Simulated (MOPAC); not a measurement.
**C3H4O2 (charge +1): geometry relaxation (part 1 of 2)**

C3H4O2, charge +1, multiplicity 2, computed with PM6-DH+, unrestricted, dispersion DH+ (MOPAC 23.2.5).

The geometry was optimised with PM6-DH+.

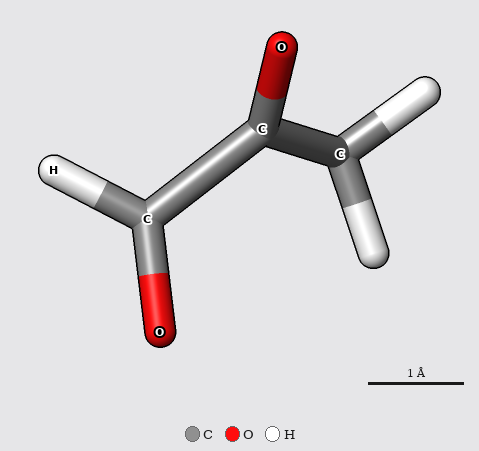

*The input geometry (stick view, seen at a tilt).*

Bond lengths as drawn: C–C 1.49 to 1.55 Å, C–H 1.10 Å and C–O 1.20 Å.

### Summary

- outcome: converged
- total energy: −36.565413 hartree
- dispersion energy: −0.000646 hartree
- heat of formation: 144.55 kcal/mol
- basis functions: 24
- largest force: 0.001 eV/Å
- ⟨S²⟩: 0.790
- hardware: 1 thread of Arm Neoverse V2, 128 GiB of memory available, shared host
- peak memory: 0.086 GiB

### Remarks

MOPAC's energies along a path are heats of formation.

### Input (calc.mop)
```
PM6-DH+ DISP CHARGE=1 CYCLES=300 DOUBLET UHF GNORM=0.05 AUX(PRECISION=6) T=10M THREADS=1
C3H4O2

C 0.095226 1 -0.935881 1 -0.732550 1
C 0.459188 1 -0.042944 1 0.403655 1
O 1.208173 1 -0.324152 1 1.304358 1
C -0.200121 1 1.357354 1 0.364022 1
O -1.397346 1 1.485155 1 0.391204 1
H -0.998829 1 -1.057287 1 -0.809526 1
H 0.529264 1 -1.941375 1 -0.613429 1
H 0.441216 1 -0.543721 1 -1.699071 1
H 0.508028 1 2.198526 1 0.322259 1
```

Launch command:
```bash
mopac calc.mop
```

### The program's output
```
MOPAC v23.2.5
PM6-DH+ CALCULATION RESULTS

 *  PM6-DH+    - CORRECT DISPERSION AND HYDROGEN BOND TERMS USING PM6-DH+
 *  DOUBLET    - SPIN STATE DEFINED AS A DOUBLET
 *  UHF        - UNRESTRICTED HARTREE-FOCK CALCULATION
 *
 *
 *
 *                 CHARGE ON SYSTEM = +1
 *
 *
 *
 *  THREADS=1  - MULTI-THREADING NOT USED
 *  CYCLES=    - DO A MAXIMUM OF 300 STEPS
 *  GNORM      - EXIT WHEN GRADIENT NORM DROPS BELOW 0.050
 *  AUX        - OUTPUT AUXILIARY INFORMATION
 *  DISP       - PRINT DISPERSION AND HYDROGEN BOND ENERGIES
PM6-DH+ DISP CHARGE=1 CYCLES=300 DOUBLET UHF GNORM=0.05 AUX(PRECISION=6) T=10M THREADS=1
 C3H4O2

   ATOM   CHEMICAL          X               Y               Z
  NUMBER   SYMBOL      (ANGSTROMS)     (ANGSTROMS)     (ANGSTROMS)

     1       C          0.09522600  *  -0.93588100  *  -0.73255000  *
     2       C          0.45918800  *  -0.04294400  *   0.40365500  *
     3       O          1.20817300  *  -0.32415200  *   1.30435800  *
     4       C         -0.20012100  *   1.35735400  *   0.36402200  *
     5       O         -1.39734600  *   1.48515500  *   0.39120400  *
     6       H         -0.99882900  *  -1.05728700  *  -0.80952600  *
     7       H          0.52926400  *  -1.94137500  *  -0.61342900  *
     8       H          0.44121600  *  -0.54372100  *  -1.69907100  *
     9       H          0.50802800  *   2.19852600  *   0.32225900  *

          CARTESIAN COORDINATES

    NO.       ATOM           X           Y           Z

     1         C          0.0952     -0.9359     -0.7326
     2         C          0.4592     -0.0429      0.4037
     3         O          1.2082     -0.3242      1.3044
     4         C         -0.2001      1.3574      0.3640
     5         O         -1.3973      1.4852      0.3912
     6         H         -0.9988     -1.0573     -0.8095
     7         H          0.5293     -1.9414     -0.6134
     8         H          0.4412     -0.5437     -1.6991
     9         H          0.5080      2.1985      0.3223

 "Third-Generation Hydrogen-Bonding Corrections for Semiempirical QM Methods and Force Fields"

           Empirical Formula: C3 H4 O2  =     9 atoms

      MOLECULAR POINT GROUP   :   C1

 DOUBLET STATE CALCULATION

          UHF CALCULATION, NO. OF ALPHA ELECTRONS =   14
                           NO. OF BETA  ELECTRONS =   13

          Geometry optimization using EF

          DIAGONAL MATRIX USED AS START HESSIAN
```

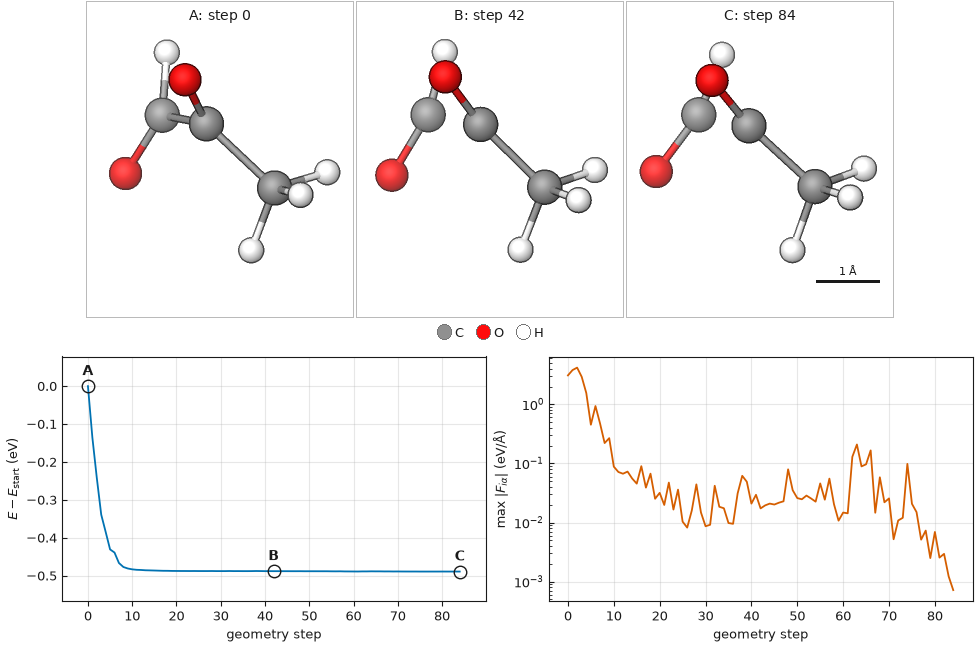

*Frames of the relaxation (ball-and-stick view, seen at a tilt) above the curves, on which the letters mark them (steps are counted from 0).*

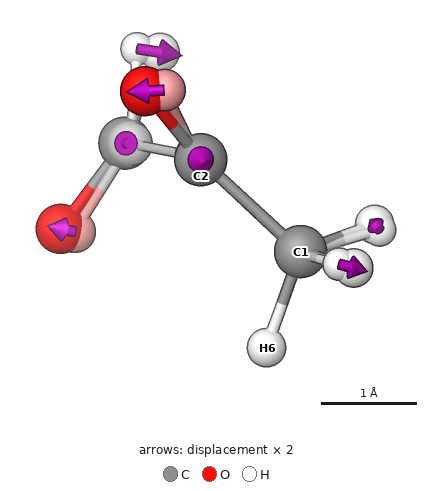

*Start (faint) and end (solid) with the displacements as pink arrows, magnified 2 times (ball-and-stick view, seen at a tilt). The two geometries are laid on each other by the best rigid fit.*

The atom that moves furthest after the best rigid fit is H9 (0.25 Å). Largest moves by element: H 0.25 Å, C 0.24 Å, O 0.21 Å. Among the contacts that change: C2–C4 1.548 → 1.948 Å, C1–C2 1.490 → 1.438 Å, C2–O3 1.205 → 1.159 Å, C4–H9 1.100 → 1.083 Å. Among the angles that change: C1–C2–O3 125.6° → 149.3°, O5–C4–H9 124.0° → 144.0°, C2–C1–H6 111.2° → 114.0°. Over 84 geometry steps the energy falls by 0.489 eV. Largest force component: 3.1 eV/Å at the start, 0.00072 eV/Å at the end. (Atoms are counted from 1 in the order of the input.)

```
 CYCLE:     1 TIME:   0.004 TIME LEFT: 10.00M  GRAD.:   131.518 HEAT:  155.8239
 CYCLE:     2 TIME:   0.004 TIME LEFT: 10.00M  GRAD.:   174.977 HEAT:  152.6996
 CYCLE:     3 TIME:   0.000 TIME LEFT: 10.00M  GRAD.:   149.399 HEAT:  150.2470
 CYCLE:     4 TIME:   0.008 TIME LEFT: 10.00M  GRAD.:    90.958 HEAT:  148.0090
 CYCLE:     5 TIME:   0.000 TIME LEFT: 10.00M  GRAD.:    65.023 HEAT:  146.9624
 CYCLE:     6 TIME:   0.004 TIME LEFT: 10.00M  GRAD.:    21.947 HEAT:  145.8946
 CYCLE:     7 TIME:   0.004 TIME LEFT: 10.00M  GRAD.:    47.651 HEAT:  145.7039
 CYCLE:     8 TIME:   0.000 TIME LEFT: 10.00M  GRAD.:    19.088 HEAT:  145.0680
 CYCLE:     9 TIME:   0.004 TIME LEFT: 10.00M  GRAD.:    10.368 HEAT:  144.8257
 CYCLE:    10 TIME:   0.004 TIME LEFT: 10.00M  GRAD.:    12.669 HEAT:  144.7339
 CYCLE:    11 TIME:   0.000 TIME LEFT: 10.00M  GRAD.:     4.884 HEAT:  144.6818
 CYCLE:    12 TIME:   0.004 TIME LEFT: 10.00M  GRAD.:     3.350 HEAT:  144.6541
 CYCLE:    13 TIME:   0.000 TIME LEFT: 10.00M  GRAD.:     3.570 HEAT:  144.6435
 CYCLE:    14 TIME:   0.004 TIME LEFT: 10.00M  GRAD.:     3.503 HEAT:  144.6256
 CYCLE:    15 TIME:   0.008 TIME LEFT: 10.00M  GRAD.:     2.427 HEAT:  144.6185
 CYCLE:    16 TIME:   0.000 TIME LEFT: 10.00M  GRAD.:     2.164 HEAT:  144.6107
 CYCLE:    17 TIME:   0.004 TIME LEFT: 10.00M  GRAD.:     4.363 HEAT:  144.6020
 CYCLE:    18 TIME:   0.000 TIME LEFT: 10.00M  GRAD.:     2.222 HEAT:  144.5941
 CYCLE:    19 TIME:   0.004 TIME LEFT: 10.00M  GRAD.:     2.870 HEAT:  144.5924
 CYCLE:    20 TIME:   0.004 TIME LEFT: 10.00M  GRAD.:     1.548 HEAT:  144.5857
 CYCLE:    21 TIME:   0.004 TIME LEFT: 10.00M  GRAD.:     1.607 HEAT:  144.5838
 CYCLE:    22 TIME:   0.004 TIME LEFT: 10.00M  GRAD.:     0.911 HEAT:  144.5814
 CYCLE:    23 TIME:   0.000 TIME LEFT: 10.00M  GRAD.:     2.061 HEAT:  144.5808
 CYCLE:    24 TIME:   0.004 TIME LEFT: 10.00M  GRAD.:     0.826 HEAT:  144.5792
 CYCLE:    25 TIME:   0.000 TIME LEFT: 10.00M  GRAD.:     1.732 HEAT:  144.5808
 CYCLE:    26 TIME:   0.004 TIME LEFT: 10.00M  GRAD.:     0.551 HEAT:  144.5781
 CYCLE:    27 TIME:   0.000 TIME LEFT: 10.00M  GRAD.:     0.478 HEAT:  144.5775
 CYCLE:    28 TIME:   0.004 TIME LEFT: 10.00M  GRAD.:     0.657 HEAT:  144.5773
 CYCLE:    29 TIME:   0.004 TIME LEFT: 10.00M  GRAD.:     2.006 HEAT:  144.5798
 CYCLE:    30 TIME:   0.000 TIME LEFT: 10.00M  GRAD.:     0.530 HEAT:  144.5754
 CYCLE:    31 TIME:   0.004 TIME LEFT: 10.00M  GRAD.:     0.442 HEAT:  144.5753
 CYCLE:    32 TIME:   0.004 TIME LEFT: 10.00M  GRAD.:     0.442 HEAT:  144.5750
 CYCLE:    33 TIME:   0.008 TIME LEFT: 10.00M  GRAD.:     1.873 HEAT:  144.5802
 CYCLE:    34 TIME:   0.000 TIME LEFT: 10.00M  GRAD.:     0.957 HEAT:  144.5748
 CYCLE:    35 TIME:   0.004 TIME LEFT: 10.00M  GRAD.:     0.820 HEAT:  144.5759
 CYCLE:    36 TIME:   0.000 TIME LEFT: 10.00M  GRAD.:     0.610 HEAT:  144.5738
 CYCLE:    37 TIME:   0.004 TIME LEFT: 10.00M  GRAD.:     0.602 HEAT:  144.5735
 CYCLE:    38 TIME:   0.008 TIME LEFT: 10.00M  GRAD.:     1.495 HEAT:  144.5754
 CYCLE:    39 TIME:   0.000 TIME LEFT: 10.00M  GRAD.:     3.123 HEAT:  144.5804
 CYCLE:    40 TIME:   0.008 TIME LEFT: 10.00M  GRAD.:     2.231 HEAT:  144.5768
 CYCLE:    41 TIME:   0.004 TIME LEFT: 10.00M  GRAD.:     0.986 HEAT:  144.5728
 CYCLE:    42 TIME:   0.000 TIME LEFT: 10.00M  GRAD.:     1.598 HEAT:  144.5728
 CYCLE:    43 TIME:   0.004 TIME LEFT: 10.00M  GRAD.:     0.712 HEAT:  144.5712
 CYCLE:    44 TIME:   0.000 TIME LEFT: 10.00M  GRAD.:     0.733 HEAT:  144.5706
 CYCLE:    45 TIME:   0.004 TIME LEFT: 10.00M  GRAD.:     0.936 HEAT:  144.5702
 CYCLE:    46 TIME:   0.000 TIME LEFT: 10.00M  GRAD.:     0.796 HEAT:  144.5698
 CYCLE:    47 TIME:   0.004 TIME LEFT: 10.00M  GRAD.:     0.768 HEAT:  144.5691
 CYCLE:    48 TIME:   0.000 TIME LEFT: 10.00M  GRAD.:     0.831 HEAT:  144.5686
 CYCLE:    49 TIME:   0.008 TIME LEFT: 10.00M  GRAD.:     2.340 HEAT:  144.5696
 CYCLE:    50 TIME:   0.000 TIME LEFT: 10.00M  GRAD.:     1.238 HEAT:  144.5664
 CYCLE:    51 TIME:   0.004 TIME LEFT: 10.00M  GRAD.:     1.158 HEAT:  144.5671
 CYCLE:    52 TIME:   0.000 TIME LEFT: 10.00M  GRAD.:     1.090 HEAT:  144.5667
 CYCLE:    53 TIME:   0.004 TIME LEFT: 10.00M  GRAD.:     1.097 HEAT:  144.5661
 CYCLE:    54 TIME:   0.000 TIME LEFT: 10.00M  GRAD.:     1.048 HEAT:  144.5660
 CYCLE:    55 TIME:   0.004 TIME LEFT: 10.00M  GRAD.:     1.006 HEAT:  144.5656
 CYCLE:    56 TIME:   0.000 TIME LEFT: 10.00M  GRAD.:     1.377 HEAT:  144.5618
 CYCLE:    57 TIME:   0.004 TIME LEFT: 10.00M  GRAD.:     0.820 HEAT:  144.5602
 CYCLE:    58 TIME:   0.004 TIME LEFT: 10.00M  GRAD.:     2.120 HEAT:  144.5626
 CYCLE:    59 TIME:   0.004 TIME LEFT: 10.00M  GRAD.:     0.849 HEAT:  144.5557
 CYCLE:    60 TIME:   0.000 TIME LEFT: 10.00M  GRAD.:     0.605 HEAT:  144.5542
 CYCLE:    61 TIME:   0.004 TIME LEFT: 10.00M  GRAD.:     0.619 HEAT:  144.5521
 CYCLE:    62 TIME:   0.004 TIME LEFT: 10.00M  GRAD.:     0.538 HEAT:  144.5507
 CYCLE:    63 TIME:   0.004 TIME LEFT: 10.00M  GRAD.:     4.634 HEAT:  144.5564
 CYCLE:    64 TIME:   0.004 TIME LEFT: 10.00M  GRAD.:     6.576 HEAT:  144.5562
 CYCLE:    65 TIME:   0.000 TIME LEFT: 10.00M  GRAD.:     4.320 HEAT:  144.5616
 CYCLE:    66 TIME:   0.004 TIME LEFT: 10.00M  GRAD.:     2.922 HEAT:  144.5590
 CYCLE:    67 TIME:   0.008 TIME LEFT: 10.00M  GRAD.:     5.691 HEAT:  144.5592
 CYCLE:    68 TIME:   0.000 TIME LEFT: 10.00M  GRAD.:     0.626 HEAT:  144.5548
 CYCLE:    69 TIME:   0.004 TIME LEFT: 10.00M  GRAD.:     2.761 HEAT:  144.5557
 CYCLE:    70 TIME:   0.004 TIME LEFT: 10.00M  GRAD.:     1.010 HEAT:  144.5518
 CYCLE:    71 TIME:   0.000 TIME LEFT: 10.00M  GRAD.:     1.184 HEAT:  144.5536
 CYCLE:    72 TIME:   0.004 TIME LEFT: 10.00M  GRAD.:     0.227 HEAT:  144.5507
 CYCLE:    73 TIME:   0.004 TIME LEFT: 10.00M  GRAD.:     0.399 HEAT:  144.5497
 CYCLE:    74 TIME:   0.000 TIME LEFT: 10.00M  GRAD.:     0.439 HEAT:  144.5490
 CYCLE:    75 TIME:   0.004 TIME LEFT: 10.00M  GRAD.:     3.019 HEAT:  144.5492
 CYCLE:    76 TIME:   0.004 TIME LEFT: 10.00M  GRAD.:     0.724 HEAT:  144.5475
 CYCLE:    77 TIME:   0.000 TIME LEFT: 10.00M  GRAD.:     0.543 HEAT:  144.5474
 CYCLE:    78 TIME:   0.004 TIME LEFT: 10.00M  GRAD.:     0.212 HEAT:  144.5473
 CYCLE:    79 TIME:   0.000 TIME LEFT: 10.00M  GRAD.:     0.292 HEAT:  144.5475
 CYCLE:    80 TIME:   0.004 TIME LEFT: 10.00M  GRAD.:     0.100 HEAT:  144.5477
 CYCLE:    81 TIME:   0.000 TIME LEFT: 10.00M  GRAD.:     0.264 HEAT:  144.5488
 CYCLE:    82 TIME:   0.004 TIME LEFT: 10.00M  GRAD.:     0.097 HEAT:  144.5478
 CYCLE:    83 TIME:   0.000 TIME LEFT: 10.00M  GRAD.:     0.111 HEAT:  144.5479
 CYCLE:    84 TIME:   0.004 TIME LEFT: 10.00M  GRAD.:     0.058 HEAT:  144.5478
 CYCLE:    85 TIME:   0.000 TIME LEFT: 10.00M  GRAD.:     0.041 HEAT:  144.5478

     GRADIENT =  0.04081 IS LESS THAN CUTOFF =  0.05000

 -------------------------------------------------------------------------------
 PM6-DH+ DISP CHARGE=1 CYCLES=300 DOUBLET UHF GNORM=0.05 AUX(PRECISION=6) T=10M THREADS=1
 C3H4O2

     GEOMETRY OPTIMISED USING EIGENVECTOR FOLLOWING (EF).
     SCF FIELD WAS ACHIEVED

                              PM6-DH+ CALCULATION

          FINAL HEAT OF FORMATION =        144.54783 KCAL/MOL =     604.78810 KJ/MOL

          TOTAL ENERGY            =     -22945.14309 KCAL/MOL = ELECTRONIC ENERGY + CORE-CORE REPULSION
          ENERGY OF ATOMS         =      23090.09658 KCAL/MOL
                              SUM =        144.95349 KCAL/MOL
          DISPERSION ENERGY       =         -0.40566 KCAL/MOL
                              SUM =        144.54783 KCAL/MOL = FINAL HEAT OF FORMATION

          TOTAL ENERGY            =       -994.99558 EV
          ELECTRONIC ENERGY       =      -2965.42894 EV
          CORE-CORE REPULSION     =       1970.43336 EV
          COSMO AREA              =        108.35 SQUARE ANGSTROMS
          COSMO VOLUME            =         92.77 CUBIC ANGSTROMS

          GRADIENT NORM           =          0.04081          =       0.01360 PER ATOM
          IONIZATION POTENTIAL    =         15.276955 EV
          ALPHA SOMO LUMO (EV)    =        -15.277 -6.087
          BETA  SOMO LUMO (EV)    =        -18.680 -7.167
          NO. OF ALPHA ELECTRONS  =         14
          NO. OF BETA  ELECTRONS  =         13
          MOLECULAR WEIGHT        =         72.0634         POINT GROUP:  C1

          MOLECULAR DIMENSIONS (Angstroms)

            Atom       Atom       Distance
            H     9    H     7     4.21212
            O     3    H     8     3.11808
            O     5    O     3     2.20419

          SCF CALCULATIONS        =        113

          WALL-CLOCK TIME         =      0.250 SECONDS
          COMPUTATION TIME        =      0.168 SECONDS

   ATOM   CHEMICAL          X               Y               Z
  NUMBER   SYMBOL      (ANGSTROMS)     (ANGSTROMS)     (ANGSTROMS)

     1       C          0.12097559  *  -0.94333046  *  -0.77226920  *
     2       C          0.54611603  *  -0.25896128  *   0.41922026  *
     3       O          1.14297509  *  -0.26439951  *   1.41281781  *
     4       C         -0.26187619  *   1.50792022  *   0.28264435  *
     5       O         -1.39750025  *   1.49584357  *   0.51950427  *
     6       H         -0.98435757  *  -1.08296775  *  -0.84682837  *
     7       H          0.54711628  *  -1.98061919  *  -0.82357857  *
     8       H          0.43032875  *  -0.45601164  *  -1.72513621  *
     9       H          0.57118054  *   2.14674746  *   0.01677577  *

                             CARTESIAN COORDINATES

   1    C        0.120975591    -0.943330462    -0.772269202
   2    C        0.546116030    -0.258961277     0.419220264
   3    O        1.142975091    -0.264399514     1.412817814
   4    C       -0.261876195     1.507920217     0.282644349
   5    O       -1.397500254     1.495843575     0.519504273
   6    H       -0.984357571    -1.082967753    -0.846828368
   7    H        0.547116278    -1.980619195    -0.823578570
   8    H        0.430328749    -0.456011635    -1.725136214
   9    H        0.571180536     2.146747459     0.016775771

           Empirical Formula: C3 H4 O2  =     9 atoms

      MOLECULAR POINT GROUP   :   C1

          ALPHA EIGENVALUES
 -41.06397 -40.96585 -33.45075 -29.46800 -26.48009 -23.85910 -22.89258 -22.33431
 -22.00133 -21.50832 -20.44890 -19.48970 -19.41784 -15.27695  -6.08692  -5.92581
  -5.89108  -3.31237  -2.45295  -1.96727  -1.27583  -0.54302  -0.52227   0.49836

           BETA EIGENVALUES
 -40.00055 -39.60414 -33.30304 -28.87576 -25.99724 -22.86872 -22.31794 -21.59375
 -21.36558 -20.94184 -19.51752 -19.29357 -18.68027  -7.16706  -5.80653  -5.67585
  -4.80768  -3.13624  -1.98580  -1.55865  -0.82367  -0.53945  -0.49062   0.51323

              NET ATOMIC CHARGES AND DIPOLE CONTRIBUTIONS

  ATOM NO.   TYPE          CHARGE      No. of ELECS.   s-Pop       p-Pop
    1          C          -0.587730        4.5877     1.09482     3.49291
    2          C           0.475565        3.5244     1.17494     2.34950
    3          O          -0.057421        6.0574     1.84563     4.21179
    4          C           0.141240        3.8588     1.24634     2.61242
    5          O           0.011767        5.9882     1.84732     4.14091
    6          H           0.257794        0.7422     0.74221
    7          H           0.263821        0.7362     0.73618
    8          H           0.252813        0.7472     0.74719
    9          H           0.242151        0.7578     0.75785
 DIPOLE           X         Y         Z       TOTAL
 POINT-CHG.     0.905    -0.121    -2.976     3.112
 HYBRID        -0.196     0.272     0.403     0.525
 SUM            0.708     0.151    -2.572     2.672

          ATOMIC ORBITAL ELECTRON POPULATIONS

     Atom    s        px        py        pz
    1  C   1.09482   1.24268   1.19247   1.05775
    2  C   1.17494   0.71394   0.80540   0.83016
    3  O   1.84563   1.36981   1.52638   1.31560
    4  C   1.24634   0.93233   1.00423   0.67586
    5  O   1.84732   1.27504   1.51590   1.34997
    6  H   0.74221
    7  H   0.73618
    8  H   0.74719
    9  H   0.75785

                    (SZ)    =    0.500000
                    (S**2)  =    0.789820

          ATOMIC ORBITAL SPIN POPULATIONS

    Atom   Total    s     px     py     pz
         Atomic
    1  C  0.0530  0.007  0.000  0.026  0.020
    2  C  0.0005 -0.005 -0.022  0.050 -0.023
    3  O  0.3320  0.008  0.077  0.229  0.018
    4  C  0.0859 -0.002 -0.017  0.166 -0.062
    5  O  0.4707  0.012  0.029  0.364  0.066
    6  H -0.0039 -0.004
    7  H  0.0062  0.006
    8  H -0.0038 -0.004
    9  H  0.0594  0.059

 *                    *
 * JOB ENDED NORMALLY *
 *                    *

 TOTAL JOB TIME:             0.25 SECONDS

 == MOPAC DONE ==
```
